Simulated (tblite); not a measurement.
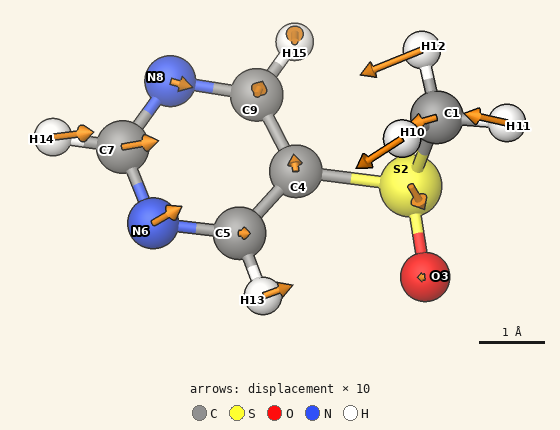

A relaxation of C5H6N2OS. The starting structure is drawn; orange arrows show the displacements, magnified 10 times. The two geometries are superimposed by the best rigid fit.

A ball-and-stick model, seen at a tilt.

These are results of tblite 0.8.0, GFN2-xTB geometry optimisation, gas phase, not measurements. 

**Which element moves most?**

Hydrogen: up to 0.11 Å, against 0.07 Å for carbon.

**What did the optimiser do to the structure, and how much energy did it gain?**

The energy falls by 14.7 kJ/mol in 43 geometry steps. H12 moves most after the best rigid fit: 0.11 Å. Largest moves by element: H 0.11 Å, C 0.07 Å, N 0.06 Å, S 0.06 Å, O 0.01 Å. Near-neighbour distances that change, for instance: C1–S2 1.815 → 1.853 Å, S2–C4 1.790 → 1.826 Å, S2–O3 1.487 → 1.459 Å, C5–N6 1.345 → 1.322 Å. Among the angles between lasting bonds that change: C1–S2–C4 97.0° → 92.8°, S2–C4–C5 123.5° → 120.4°, N6–C5–H13 114.9° → 117.7°. The run took 0.21 s on 1 thread of Intel(R) Xeon(R) 6975P-C, on a shared host.
